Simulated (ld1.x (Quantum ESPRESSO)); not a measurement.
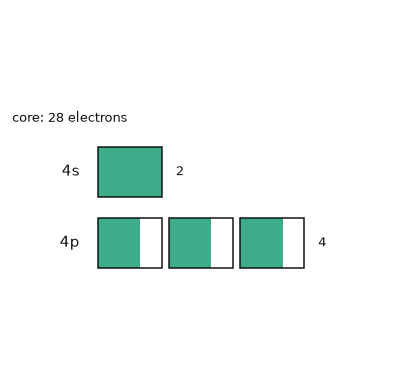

The valence shells of the reference configuration: a box for each of the 2l + 1 orbitals, shaded by the share of the shell that is filled, with the electron count at the right.

**Run report: Br, pseudopotential generation**

Bromine (Br, Z = 35), core [Ar] 3d10, reference valence 4s2 4p4 (an ion of charge +1), valence charge 7. Level asked for: ultrasoft potential, PBE, scalar-relativistic, made with ld1.x (Quantum ESPRESSO) 7.5.

Input:
```
 &input
   title='Br', zed=35., rel=1, dft='PBE', iswitch=3,
   config='[Ar] 3d10 4s2 4p4',
   nld=2, rlderiv=2.05, eminld=-4.0, emaxld=5.0, deld=0.02
 /
 &inputp
   pseudotype=3, tm=.true., lloc=-1, rcloc=1.20,
   nlcc=.true., rcore=0.95,
   which_augfun='PSQ', rmatch_augfun=0.95,
   file_pseudopw='Br.UPF', file_wfcaegen='ae.wfc', file_wfcncgen='nc.wfc', file_beta='beta', file_chi='chi', file_wfcusgen='us.wfc'
 /
4
4S  1  0   2.00   0.00  1.30  1.55  0.0
4S  1  0   0.00   0.60  1.30  1.55  0.0
4P  2  1   4.00   0.00  1.40  1.90  0.0
4P  2  1   0.00  -0.05  1.40  1.90  0.0
 &test
   configts(1)='4s2 4p4'
 /
```

Run as:
```bash
ld1.x < Br.in > Br.out
```

Output:
```
     Program LD1 v.7.5
     --------------------------- All-electron run ----------------------------

     Br
     scalar relativistic calculation

     atomic number is 35.00
     dft =PBE   lsd =0 sic =0 latt =0  beta=0.20 tr2=1.0E-14
     Exchange-correlation= PBE
                           (   1   4   3   4   0   0   0)
     mesh =1213 r(mesh) =  98.95369 a.u. xmin = -7.00 dx = 0.01250
     1 Ry =  13.60569312 eV, c = 137.03599908

     n l     nl                  e(Ry)          e(Ha)          e(eV)
     1 0     1S 1( 2.00)      -979.7002      -489.8501    -13329.5007
     2 0     2S 1( 2.00)      -128.2097       -64.1049     -1744.3819
     2 1     2P 1( 6.00)      -113.1770       -56.5885     -1539.8512
     3 0     3S 1( 2.00)       -18.3226        -9.1613      -249.2912
     3 1     3P 1( 6.00)       -13.5756        -6.7878      -184.7061
     3 2     3D 1(10.00)        -5.7268        -2.8634       -77.9172
     4 0     4S 1( 2.00)        -2.2340        -1.1170       -30.3949
     4 1     4P 1( 4.00)        -1.2841        -0.6420       -17.4705

     final scf error:  7.6E-15 reached in  36 iterations

     Etot =   -5211.906836 Ry,   -2605.953418 Ha,  -70911.604995 eV

     Ekin =    5324.744794 Ry,    2662.372397 Ha,   72446.843628 eV
     Encl =  -12540.516438 Ry,   -6270.258219 Ha, -170622.418263 eV
     Eh   =    2187.388516 Ry,    1093.694258 Ha,   29760.936891 eV
     Exc  =    -183.523708 Ry,     -91.761854 Ha,   -2496.967251 eV

     normalization and overlap integrals

     s(1S/1S) =  1.000000  <r> =   0.0427  <r2> =    0.0025  r(max) =   0.0279
     s(2S/2S) =  1.000000  <r> =   0.1895  <r2> =    0.0424  r(max) =   0.1584
     s(2P/2P) =  1.000000  <r> =   0.1654  <r2> =    0.0335  r(max) =   0.1280
     s(3S/3S) =  1.000000  <r> =   0.5514  <r2> =    0.3497  r(max) =   0.4817
     s(3P/3P) =  1.000000  <r> =   0.5640  <r2> =    0.3727  r(max) =   0.4817
     s(3D/3D) =  1.000000  <r> =   0.5899  <r2> =    0.4315  r(max) =   0.4305
     s(4S/4S) =  1.000000  <r> =   1.6337  <r2> =    3.0460  r(max) =   1.4115
     s(4P/4P) =  1.000000  <r> =   1.9618  <r2> =    4.4581  r(max) =   1.6196

     ------------------------ End of All-electron run ------------------------

     --------------------- Generating US pseudopotential ---------------------

      Generating local potential from pseudized AE potential:
      Matching radius rcloc =   1.2000

      Local pseudo, rcloc= 1.215 Estimated cut-off energy=    16.24 Ry

      Computing core charge for nlcc:

       r > 0.96 : true rho core
       r < 0.96 : rho core = a sin(br)/r    a=  15.59  b=   2.78

      Integrated core pseudo-charge :   7.18
      Wfc-us  4S rcutus= 1.560  Estimated cut-off energy=    19.00 Ry
      Wfc-us  4S rcutus= 1.560  Estimated cut-off energy=    25.07 Ry
      Wfc-us  4P rcutus= 1.905  Estimated cut-off energy=    21.28 Ry
      Wfc-us  4P rcutus= 1.905  Estimated cut-off energy=    24.61 Ry

     Q pseudized with Bessel functions
     Expected ecutrho=     262.3143 due to l1=  1   l2=  1

 %%%%%%%%%%%%%%%%%%%%%%%%%%%%%%%%%%%%%%%%%%%%%%%%%%%%%%%%%%%%%%%%%%%%%%%%%%%%%%
     Error in routine chargeps (1):
     negative rho
 %%%%%%%%%%%%%%%%%%%%%%%%%%%%%%%%%%%%%%%%%%%%%%%%%%%%%%%%%%%%%%%%%%%%%%%%%%%%%%

     stopping ...
```

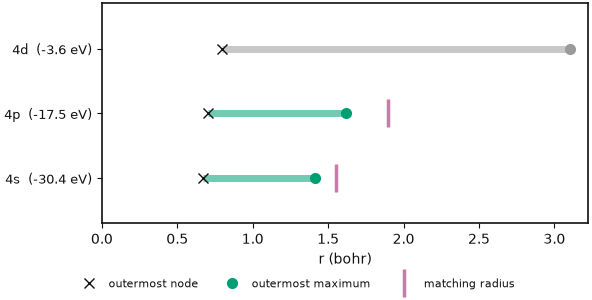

Outer shells of the all-electron reference atom: each bar runs from the outermost node (or the nucleus) to the outermost maximum of u(r); the tick is the radius chosen for the pseudo-wave. Shells without a tick have no pseudo-wave of their own. Levels, nodes and maxima are from ld1.x, scalar-relativistic.

- Radii against the shells: 4s: 1.55 bohr, outside the maximum; 4p: 1.90 bohr, outside the maximum.

Outcome:

- outcome: ended with an error
- hardware: 1 CPU thread, shared host

What went wrong:

The generator stopped with the message “chargeps: negative rho”. In words: the spherical valence density built from the smooth waves and the augmentation charge turned negative at some radius.

Timing: the calculation behind this lasted 0.15 s of wall time on one thread (processor not recorded).
